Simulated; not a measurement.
## SrTiO3 (001), TiO2 faces on Cr(100): work function and capacitance

Aim: how a film of SrTiO3 (001), TiO2 faces changes the work function of Cr(100), and how thick it looks to a field.

Calculated with an electronic-structure code; plane-wave DFT, PBEsol, built-in PAW, in the first sound run; inputs show where later runs differ.

**1. The starting structure**

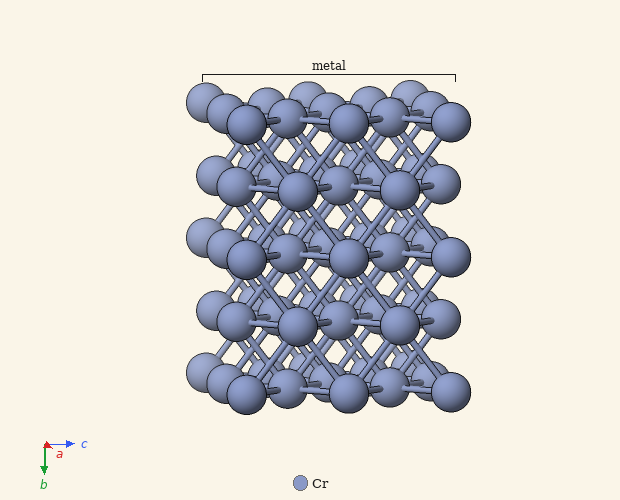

The cell as given, from the side, with the c axis across the page (chromium light blue). 2×2×1 cells are drawn. Some periodic images of atoms are drawn too.

The cell holds 10 atoms: 10 Cr. Cell: a = 3.905 Å, b = 3.905 Å, c = 23.957 Å, α = 90.0°, β = 90.0°, γ = 90.0°. Vacuum lies along c.

**2. The bare metal**

The metal alone, strained to the film's lattice, gives the work function from which the change is counted. The dipole correction removes the false field that a one-sided slab makes across the periodic vacuum, so each face gets a flat vacuum level of its own.

input.yaml

```yaml
crystal:
  lattice:
    - [3.905, 0.0, 0.0]
    - [0.0, 3.905, 0.0]
    - [0.0, 0.0, 23.9573297706]
  atoms:
    - { symbol: Cr, position: [0.0, 0.0, 0.3756679098] }
    - { symbol: Cr, position: [0.5, 0.5, 0.3756679098] }
    - { symbol: Cr, position: [0.0, 0.5, 0.4378339549] }
    - { symbol: Cr, position: [0.5, 0.0, 0.4378339549] }
    - { symbol: Cr, position: [0.0, 0.0, 0.5] }
    - { symbol: Cr, position: [0.5, 0.5, 0.5] }
    - { symbol: Cr, position: [0.0, 0.5, 0.5621660451] }
    - { symbol: Cr, position: [0.5, 0.0, 0.5621660451] }
    - { symbol: Cr, position: [0.0, 0.0, 0.6243320902] }
    - { symbol: Cr, position: [0.5, 0.5, 0.6243320902] }
kpoints:
  mp_grid: { grid: [10, 10, 1] }
hamiltonian:
  xc: pbesol
scf:
  occupations: { method: fermi_dirac, width: 0.1 }
  convergence: { dr2_threshold: 1.0e-09 }
efield:
  axis: 3
  dipole_correction: true
  ramp_position: 0.97
  ramp_width: 0.06
relax:
  f_tol: 0.01
  max_steps: 90
  constraints: [{ sites: [0, 1, 2, 3] }]
output:
  write_potential: true
  write_density: true
  volumetric_format: npy
```

The run is started by

```bash
> dft run input.yaml --threads 8 --pin off --max-ram 12288MiB --backend cpu --events-out ev --progress --plain --runs-dir out
```

Numbers of over 12 decimals in the logs are rounded to 6 here.

What it wrote:

```text
Engine: dft, aarch64-unknown-linux-gnu
Pseudopotentials: kind: paw
Pseudopotential: Cr, paw, valence charge 14, recommended cutoff 420 eV (normal), Cr.paw
Functional definition: PBEsol
  exchange = pbesol_x
  correlation = pbesol_c
Crystal: 10 atoms, lattice volume = 365.326 Å³
Basis set: ecut = 420 eV, 7201 PW (Γ), exchange–correlation on 54×54×324 points (8 copies of the dense FFT grid, shifted against one another)
Bands: 84, of which v1, the nominal top of the filled ones, is band 70 counted from 1 (69 counted from 0)
Symmetry: 16 space group operations
k-points: 21 of 100
Non-local potential: Cr, projectors of the file, l = 0: 3, l = 1: 2, l = 2: 3, l = 3: 1
PAW form: soft (Blöchl's): semilocal exchange-correlation on the pseudo side does not see the compensation charge
PAW frozen core: Cr, regenerated for the run's functional, and the local potential with it (the file was generated under x = pbe(κ = 0.804, μ = 0.219515), c = pbe(β = 0.066725))
PAW one-centre angular grid: Cr, 590 points (default); XC on 64 Gauss nodes
Initial density: superposition of atomic densities (neutral atoms: chi_scale 0, normalization atom), corrected by the library's trained network
Initial wavefunctions: pseudopotential atomic-orbital guess
Functional: x = pbesol(κ = 0.804, μ = 0.123457), c = pbesol(β = 0.046)
SCF iter   1: F=—  HF=-33483.626948 eV  |F-HF|=—  |Δ(HF+E_count)|=         —  Δρ=1.69e-2  dr2=2.70e0  ethr=1.77e-3  p=0.000 e·Å  D=3.95e-13 V/Å  ΔV_dip=-0.00 eV  dr2_dipole=2.18e-7  V_vac-E_F(+/−)=3.97/3.97 eV  ⟨swp⟩=8.5  Hψ=7402  notcnv=0
efield: sawtooth ramp at fractional position 0.9700 (set: `efield.ramp_position`, or a place that a band, a saddle search or an elastic batch's reference lends), width 0.0600; the density the first Hamiltonian is built on has a dipole p = 0.000 e·Å; the dipole correction subtracts the counter field D = 3.95e-13 V/Å, which shifts the + side's vacuum level by -0.00 eV against the − side's; the planar-averaged density in the ramp window peaks in size at 1.4e-5 e/Å³
preconditioner: auto → LDOS  [metal: Δε(μ)=0.017 eV  Ē_g=2.928 eV  σ=0.100 eV  W_gap=0.04  n_scr=80 (ndim 8)  ℏωp=15.0 eV  f_vac=0.605  D(μ)=16.14/eV (n_scr^D=140)  β→1.0]
SCF iter   2: F=—  HF=-33483.651022 eV  |F-HF|=—  |Δ(HF+E_count)|=   2.41e-2  Δρ=1.95e-2  dr2=1.66e0  ethr=1.77e-3  p=0.000 e·Å  D=6.85e-6 V/Å  ΔV_dip=-0.00 eV  dr2_dipole=4.26e-7  V_vac-E_F(+/−)=4.20/4.20 eV  ⟨swp⟩=2.8  Hψ=2942  notcnv=0
SCF iter   3: F=—  HF=-33483.522156 eV  |F-HF|=—  |Δ(HF+E_count)|=   1.29e-1  Δρ=1.74e-3  dr2=1.14e-2  ethr=1.18e-3  p=0.000 e·Å  D=7.36e-7 V/Å  ΔV_dip=-0.00 eV  dr2_dipole=1.21e-7  V_vac-E_F(+/−)=4.19/4.19 eV  ⟨swp⟩=2.6  Hψ=2744  notcnv=0
SCF iter   4: F=—  HF=-33483.517821 eV  |F-HF|=—  |Δ(HF+E_count)|=   4.33e-3  Δρ=1.46e-3  dr2=9.88e-3  ethr=8.13e-6  p=0.000 e·Å  D=1.70e-6 V/Å  ΔV_dip=-0.00 eV  dr2_dipole=9.13e-9  V_vac-E_F(+/−)=4.23/4.23 eV  ⟨swp⟩=3.2  Hψ=4061  notcnv=0
SCF iter   5: F=—  HF=-33483.516544 eV  |F-HF|=—  |Δ(HF+E_count)|=   1.28e-3  Δρ=5.48e-4  dr2=2.07e-3  ethr=7.06e-6  p=0.000 e·Å  D=2.05e-6 V/Å  ΔV_dip=-0.00 eV  dr2_dipole=2.90e-13  V_vac-E_F(+/−)=4.26/4.26 eV  ⟨swp⟩=2.0  Hψ=2321  notcnv=0
SCF iter   6: F=—  HF=-33483.516611 eV  |F-HF|=—  |Δ(HF+E_count)|=   6.70e-5  Δρ=4.78e-4  dr2=1.04e-3  ethr=1.48e-6  p=0.000 e·Å  D=1.02e-6 V/Å  ΔV_dip=-0.00 eV  dr2_dipole=1.22e-9  V_vac-E_F(+/−)=4.30/4.30 eV  ⟨swp⟩=2.0  Hψ=2343  notcnv=0
SCF iter   7: F=—  HF=-33483.516597 eV  |F-HF|=—  |Δ(HF+E_count)|=   1.43e-5  Δρ=2.60e-4  dr2=3.01e-4  ethr=7.40e-7  p=0.000 e·Å  D=4.48e-7 V/Å  ΔV_dip=-0.00 eV  dr2_dipole=8.68e-11  V_vac-E_F(+/−)=4.31/4.31 eV  ⟨swp⟩=2.0  Hψ=2305  notcnv=0
SCF iter   8: F=—  HF=-33483.516568 eV  |F-HF|=—  |Δ(HF+E_count)|=   2.94e-5  Δρ=4.47e-5  dr2=8.57e-6  ethr=2.15e-7  p=0.000 e·Å  D=1.99e-7 V/Å  ΔV_dip=-0.00 eV  dr2_dipole=8.08e-11  V_vac-E_F(+/−)=4.32/4.32 eV  ⟨swp⟩=2.0  Hψ=2460  notcnv=0
SCF iter   9: F=—  HF=-33483.517311 eV  |F-HF|=—  |Δ(HF+E_count)|=   7.44e-4  Δρ=1.81e-5  dr2=1.49e-6  ethr=6.12e-9  p=0.000 e·Å  D=7.98e-8 V/Å  ΔV_dip=-0.00 eV  dr2_dipole=5.15e-12  V_vac-E_F(+/−)=4.32/4.32 eV  ⟨swp⟩=3.3  Hψ=3837  notcnv=0
SCF iter  10: F=—  HF=-33483.517312 eV  |F-HF|=—  |Δ(HF+E_count)|=   4.22e-7  Δρ=1.50e-5  dr2=1.01e-6  ethr=1.07e-9  p=0.000 e·Å  D=5.40e-8 V/Å  ΔV_dip=-0.00 eV  dr2_dipole=2.08e-13  V_vac-E_F(+/−)=4.32/4.32 eV  ⟨swp⟩=2.2  Hψ=2237  notcnv=0
SCF iter  11: F=—  HF=-33483.517312 eV  |F-HF|=—  |Δ(HF+E_count)|=   5.39e-8  Δρ=1.66e-6  dr2=1.38e-8  ethr=7.24e-10  p=0.000 e·Å  D=3.78e-8 V/Å  ΔV_dip=-0.00 eV  dr2_dipole=4.84e-16  V_vac-E_F(+/−)=4.32/4.32 eV  ⟨swp⟩=2.2  Hψ=2383  notcnv=0
SCF iter  12: F=-33483.517312 eV  HF=-33483.517312 eV  |F-HF|=3.17e-9  |Δ(HF+E_count)|=   1.71e-8  Δρ=4.48e-7  dr2=7.37e-10  ethr=1.00e-12  p=0.000 e·Å  D=2.17e-8 V/Å  ΔV_dip=-0.00 eV  dr2_dipole=7.40e-12  V_vac-E_F(+/−)=4.32/4.32 eV  ⟨swp⟩=7.5  Hψ=13220  notcnv=0
SCF 1 converged in 12 iterations: F = -33483.517312 eV  dr2 = 7.37e-10
  greatest PAW one-centre occupation: 1.000 electrons in one spin orbital (limit 2), on the Cr atom at site 7 (counted from 0), in its partial waves of l = 0
relax step   1: F+E_penalty+E_count = -33483.51731161 eV  Δ(F+E_penalty+E_count) = +0.000e0 eV  max|allowed force component| = 1.490e0 eV/Å  Δτ_max = 0.0000 Å  (12 SCF iters, accepted)
Initial density: handed on by an earlier stage of this run
Initial wavefunctions: those handed on with the density
SCF iter   1: F=—  HF=-33484.499132 eV  |F-HF|=—  |Δ(HF+E_count)|=         —  Δρ=4.54e-2  dr2=3.24e1  ethr=3.10e-3  p=-0.000 e·Å  D=-8.18e-7 V/Å  ΔV_dip=0.00 eV  dr2_dipole=7.43e0  V_vac-E_F(+/−)=4.26/4.26 eV  ⟨swp⟩=4.7  Hψ=4226  notcnv=0
efield: sawtooth ramp at fractional position 0.9700 (set: `efield.ramp_position`, or a place that a band, a saddle search or an elastic batch's reference lends), width 0.0600; the density the first Hamiltonian is built on has a dipole p = -0.000 e·Å; the dipole correction subtracts the counter field D = -8.18e-7 V/Å, which shifts the + side's vacuum level by +0.00 eV against the − side's; the planar-averaged density in the ramp window peaks in size at 1.1e-5 e/Å³
preconditioner: auto → LDOS  [metal: Δε(μ)=0.018 eV  Ē_g=3.093 eV  σ=0.100 eV  W_gap=0.04  n_scr=80 (ndim 8)  ℏωp=15.0 eV  f_vac=0.612  D(μ)=16.74/eV (n_scr^D=148)  β→1.0]
SCF iter   2: F=—  HF=-33484.047324 eV  |F-HF|=—  |Δ(HF+E_count)|=   4.52e-1  Δρ=2.29e-2  dr2=2.70e0  ethr=3.10e-3  p=0.012 e·Å  D=5.83e-3 V/Å  ΔV_dip=-0.14 eV  dr2_dipole=1.01e-1  V_vac-E_F(+/−)=4.25/4.39 eV  ⟨swp⟩=2.3  Hψ=2904  notcnv=0
[...]
relax step   4: F+E_penalty+E_count = -33484.01738536 eV  Δ(F+E_penalty+E_count) = -1.329e-2 eV  max|allowed force component| = 1.245e-1 eV/Å  Δτ_max = 0.0211 Å  (13 SCF iters, accepted)
SCF iter   1: F=—  HF=-33484.020356 eV  |F-HF|=—  |Δ(HF+E_count)|=         —  Δρ=2.63e-3  dr2=7.70e-2  ethr=6.53e-4  p=0.014 e·Å  D=6.99e-3 V/Å  ΔV_dip=-0.17 eV  dr2_dipole=1.31e-2  V_vac-E_F(+/−)=4.21/4.38 eV  ⟨swp⟩=2.6  Hψ=2442  notcnv=0
efield: sawtooth ramp at fractional position 0.9700 (set: `efield.ramp_position`, or a place that a band, a saddle search or an elastic batch's reference lends), width 0.0600; the density the first Hamiltonian is built on has a dipole p = 0.014 e·Å; the dipole correction subtracts the counter field D = 6.99e-3 V/Å, which shifts the + side's vacuum level by -0.17 eV against the − side's; the planar-averaged density in the ramp window peaks in size at 7.9e-6 e/Å³
preconditioner: auto → LDOS  [metal: Δε(μ)=0.009 eV  Ē_g=3.128 eV  σ=0.100 eV  W_gap=0.02  n_scr=80 (ndim 8)  ℏωp=15.0 eV  f_vac=0.618  D(μ)=15.32/eV (n_scr^D=132)  β→1.0]
SCF iter   2: F=—  HF=-33484.019442 eV  |F-HF|=—  |Δ(HF+E_count)|=   9.14e-4  Δρ=1.99e-3  dr2=2.37e-2  ethr=5.50e-5  p=0.015 e·Å  D=7.19e-3 V/Å  ΔV_dip=-0.17 eV  dr2_dipole=7.06e-4  V_vac-E_F(+/−)=4.21/4.38 eV  ⟨swp⟩=1.3  Hψ=2044  notcnv=0
SCF iter   3: F=—  HF=-33484.018740 eV  |F-HF|=—  |Δ(HF+E_count)|=   7.02e-4  Δρ=1.25e-3  dr2=7.50e-3  ethr=1.70e-5  p=0.014 e·Å  D=6.95e-3 V/Å  ΔV_dip=-0.17 eV  dr2_dipole=1.59e-4  V_vac-E_F(+/−)=4.21/4.38 eV  ⟨swp⟩=2.0  Hψ=2282  notcnv=0
SCF iter   4: F=—  HF=-33484.018401 eV  |F-HF|=—  |Δ(HF+E_count)|=   3.39e-4  Δρ=1.35e-4  dr2=8.13e-5  ethr=5.36e-6  p=0.014 e·Å  D=7.06e-3 V/Å  ΔV_dip=-0.17 eV  dr2_dipole=3.08e-6  V_vac-E_F(+/−)=4.21/4.38 eV  ⟨swp⟩=2.2  Hψ=2417  notcnv=0
SCF iter   5: F=—  HF=-33484.018475 eV  |F-HF|=—  |Δ(HF+E_count)|=   7.40e-5  Δρ=6.27e-5  dr2=1.82e-5  ethr=5.81e-8  p=0.014 e·Å  D=7.11e-3 V/Å  ΔV_dip=-0.17 eV  dr2_dipole=1.28e-8  V_vac-E_F(+/−)=4.21/4.38 eV  ⟨swp⟩=3.0  Hψ=3082  notcnv=0
SCF iter   6: F=—  HF=-33484.018481 eV  |F-HF|=—  |Δ(HF+E_count)|=   5.89e-6  Δρ=2.84e-5  dr2=3.97e-6  ethr=1.30e-8  p=0.014 e·Å  D=7.13e-3 V/Å  ΔV_dip=-0.17 eV  dr2_dipole=1.25e-10  V_vac-E_F(+/−)=4.21/4.38 eV  ⟨swp⟩=2.0  Hψ=2309  notcnv=0
SCF iter   7: F=—  HF=-33484.019051 eV  |F-HF|=—  |Δ(HF+E_count)|=   5.70e-4  Δρ=1.16e-5  dr2=7.60e-7  ethr=2.84e-9  p=0.014 e·Å  D=7.17e-3 V/Å  ΔV_dip=-0.17 eV  dr2_dipole=6.10e-9  V_vac-E_F(+/−)=4.21/4.38 eV  ⟨swp⟩=2.1  Hψ=2399  notcnv=0
SCF iter   8: F=—  HF=-33484.019052 eV  |F-HF|=—  |Δ(HF+E_count)|=   1.44e-7  Δρ=2.29e-6  dr2=7.64e-8  ethr=5.43e-10  p=0.015 e·Å  D=7.20e-3 V/Å  ΔV_dip=-0.17 eV  dr2_dipole=4.15e-8  V_vac-E_F(+/−)=4.21/4.38 eV  ⟨swp⟩=2.6  Hψ=2876  notcnv=0
SCF iter   9: F=—  HF=-33484.019052 eV  |F-HF|=—  |Δ(HF+E_count)|=   3.95e-9  Δρ=1.18e-6  dr2=1.50e-8  ethr=5.46e-11  p=0.015 e·Å  D=7.23e-3 V/Å  ΔV_dip=-0.17 eV  dr2_dipole=2.56e-11  V_vac-E_F(+/−)=4.21/4.38 eV  ⟨swp⟩=2.9  Hψ=3118  notcnv=0
SCF iter  10: F=—  HF=-33484.019052 eV  |F-HF|=—  |Δ(HF+E_count)|=   1.88e-8  Δρ=4.82e-7  dr2=1.29e-9  ethr=1.07e-11  p=0.015 e·Å  D=7.24e-3 V/Å  ΔV_dip=-0.17 eV  dr2_dipole=6.21e-14  V_vac-E_F(+/−)=4.21/4.38 eV  ⟨swp⟩=2.7  Hψ=2566  notcnv=0
SCF iter  11: F=-33484.019052 eV  HF=-33484.019052 eV  |F-HF|=3.20e-10  |Δ(HF+E_count)|=   6.74e-9  Δρ=1.71e-7  dr2=2.72e-10  ethr=1.00e-12  p=0.015 e·Å  D=7.24e-3 V/Å  ΔV_dip=-0.17 eV  dr2_dipole=9.67e-11  V_vac-E_F(+/−)=4.21/4.38 eV  ⟨swp⟩=9.5  Hψ=10398  notcnv=0
SCF 5 converged in 11 iterations: F = -33484.019052 eV  dr2 = 2.72e-10
relax step   5: F+E_penalty+E_count = -33484.01905163 eV  Δ(F+E_penalty+E_count) = -1.666e-3 eV  max|allowed force component| = 2.088e-3 eV/Å  Δτ_max = 0.0085 Å  (11 SCF iters, accepted)
NSCF: frozen V_eff on 21 k-points
the band table was solved once a step of the walk had ended and its energy, with any forces and stress, was formed, with the checks that follow a solve (7899 applications of the Hamiltonian). They found nothing against the state; the energy, forces and stress were not computed again (output.eigenvalues in the input reference)
WARN: The output density's exchange-correlation potential varies sharply where the density is thin. Do not read a vacuum level from v_tot or v_xc, or from such a field of the output density. On a cell that repeats whose density bears no net charge and no dipole along the vacuum's axis use v_es (v_loc + v_h of the components); under efield.dipole_correction with no amplitude use v_es + v_field, which holds any externa [...]
SCF converged after 11 iterations
Free energy (F): -33484.019052 eV
Harris-Foulkes:  -33484.019052 eV  (|F-HF|=3.20e-10)
Internal energy: -33483.527865 eV  (E = F + TS)
E sigma→0 (E₀):  -33483.773458 eV
Entropy (-TS):   -0.491187 eV (-49.119 meV/atom)
Fermi energy:    3.278362 eV
Dipole field:    D = 0.007250 V/Å  (p = 0.014636 e·Å, saw-weighted, corrected)
Work function:   Φ+ = 4.2071 eV   Φ− = 4.3808 eV
Levels:          The Fermi level and band energies are counted from a zero that moves with the ramp; work functions are not
--- Per-component energies (eV) ---
  E_band       = -3670.060609
  E_kinetic    = 3440.977495
  E_local      = -244340.246425  (includes V_loc(G=0)·N_el)
  E_nonlocal   = 815.351418
  E_hartree    = 120297.505142
  E_xc         = -1385.917927
  E_vxc        = -1775.550980  (∫ρ·V_xc dr)
  E_paw        = -11680.945776  (= ΣΔE_a)
  E_vpaw       = -2405.723148  (= ΣTr[D̂ρ^β])
  E_aug_tail   = 0.003916  (compensation charges beyond the density's cutoff)
  E_efield     = 0.000053  (sawtooth field / dipole correction)
  E_vefield    = 0.118053  (∫n·V_field dr)
  E_ewald      = 99368.144243
  E_core_change = 1.599995  (= ΣΔE_core)
  E_smearing   = -0.491187  (= −TS)
  E_closure    = -0.000000  (closes the sum)
  Σ components = -33484.019052   (vs F -33484.019052, Δ=0.00e0)
--- Forces (eV/Å), atoms counted from 1 ---
  atom   1  Cr    -0.00000000     0.00000000     1.02461736
  atom   2  Cr    -0.00000000     0.00000000     1.02461736
  atom   3  Cr    -0.00000000     0.00000000    -1.02709541
  atom   4  Cr    -0.00000000     0.00000000    -1.02709541
  atom   5  Cr    -0.00000000     0.00000000    -0.00121287
  atom   6  Cr     0.00000000    -0.00000000    -0.00121287
  atom   7  Cr     0.00000000    -0.00000000     0.00159585
  atom   8  Cr     0.00000000     0.00000000     0.00159585
  atom   9  Cr    -0.00000000    -0.00000000     0.00208828
  atom  10  Cr    -0.00000000    -0.00000000     0.00208828
  max |Σ_I F_I| component: 1.36e-5 eV/Å
--- Band table (eV; the first three rows and the last of 21) ---
  k-point 0: bands = [... 66 lower, 2.9942, 3.0212, 3.0984, 3.3331, 3.3559, 3.3559, 4.1292, 4.3814, ... 10 higher]
  k-point 1: bands = [... 66 lower, 2.9054, 3.0212, 3.0719, 3.2479, 3.5007, 3.7055, 4.0752, 4.1197, ... 10 higher]
  k-point 2: bands = [... 66 lower, 2.7991, 3.0376, 3.0464, 3.4059, 3.7829, 3.8652, 3.9486, 3.9897, ... 10 higher]
  k-point 20: bands = [... 66 lower, 2.8530, 2.8530, 3.2750, 3.2750, 3.4547, 3.4547, 3.7541, 3.7541, ... 10 higher]
--- Relaxed structure (5 steps of the walk, 5 accepted, 0 SCFs on fresh bases) ---
  F+E_penalty+E_count = -33484.01905163 eV   max|allowed force component| = 2.088e-3 eV/Å
  atoms:
    - { symbol: Cr, position: [0.0, 0.0, 0.375668] }
    - { symbol: Cr, position: [0.500000, 0.500000, 0.375668] }
    - { symbol: Cr, position: [0.0, 0.500000, 0.437834] }
    - { symbol: Cr, position: [0.500000, 0.0, 0.437834] }
    - { symbol: Cr, position: [0, 0, 0.494994] }
    - { symbol: Cr, position: [0.500000, 0.500000, 0.494994] }
    - { symbol: Cr, position: [0, 0.500000, 0.557133] }
    - { symbol: Cr, position: [0.500000, 0, 0.557133] }
    - { symbol: Cr, position: [0, 0, 0.610118] }
    - { symbol: Cr, position: [0.500000, 0.500000, 0.610118] }
```

The job ended after 48 s (8 threads of Arm Neoverse V2, shared host; peak memory 1.6 GiB).

This run has no spin polarisation, although Cr can carry a moment.

The steps of the relaxation:

```
step  energy less that of the first step (eV)  largest force component (eV/Å)
   1                                   0.0000                          1.4904
   2                                  -0.3693                          0.8006
   3                                  -0.4868                          0.3584
   4                                  -0.5001                          0.1245
   5                                  -0.5017                          0.0021
```

Forces are held to the 16 operations that the run works with; a distortion that breaks them can't arise in this run.

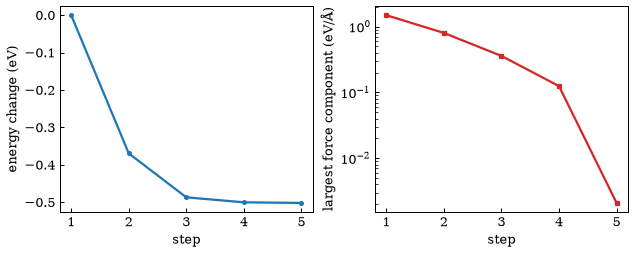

Energy and largest force along the relaxation.

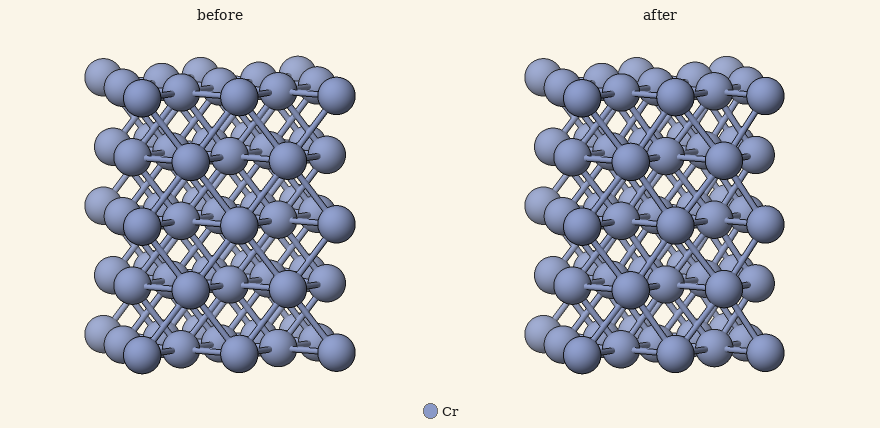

Before and after, at one scale.

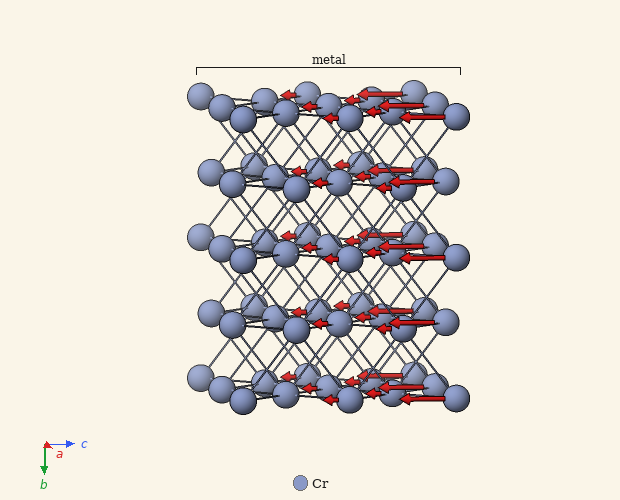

Displacements in the relaxation, exaggerated; the longest in the cell stands for 0.34 Å. 2×2×1 cells are drawn. Some periodic images of atoms are drawn too.

The atoms that moved most (Å):

```
atom     dx     dy      dz  length
Cr10  0.000  0.000  -0.341   0.341
 Cr9  0.000  0.000  -0.341   0.341
 Cr7  0.000  0.000  -0.121   0.121
 Cr8  0.000  0.000  -0.121   0.121
 Cr5  0.000  0.000  -0.120   0.120
 Cr6  0.000  0.000  -0.120   0.120
```

This step gave:

| Property | Result |
| --- | --- |
| energy at zero smearing | -33483.7735 eV |
| work function, upper face | 4.207 eV |
| work function, lower face | 4.381 eV |
| dipole along the normal | 0.01464 e·Å |
| step between the vacuum levels | -0.1737 eV |

Running mean over 1.489 and then 3.905 Å of the planar mean; the ramp of the sawtooth is left out. Table of electron's electrostatic potential energy less the Fermi level by z:

```
z (Å)  electron's electrostatic potential energy less the Fermi level (eV)
    4                                                                 4.37
    6                                                                 3.73
    8                                                                -2.53
   10                                                                -9.70
   12                                                                -11.2
   14                                                                -9.05
   16                                                                -1.48
   18                                                                 3.94
   20                                                                 4.20
```

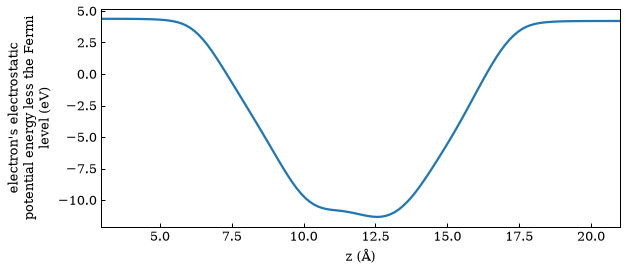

Electron's electrostatic potential energy less the Fermi level, plotted against z.

The relaxation took 5 steps and lowered the energy by 0.50 eV; the largest force on the free atoms ends at 0.0021 eV/Å.

The work function of the upper face is 4.21 eV.

(Part 1 of 5 ends here.)

[Logs are printed without paths, hosts, clocks, repeated set-up lines and the standing remarks that a program may print on its own settings, such as how far it seeks lower states.]

[Hosts, paths, dates, database ids (printed as entryN), source tags and the programs' standing remarks are cut or masked in the printed files.]

[Maps of the electrostatic potential energy from the program leave out the sawtooth potential of an applied field or a dipole correction, so their vacuum need not be flat; planar profiles and work functions include it.]
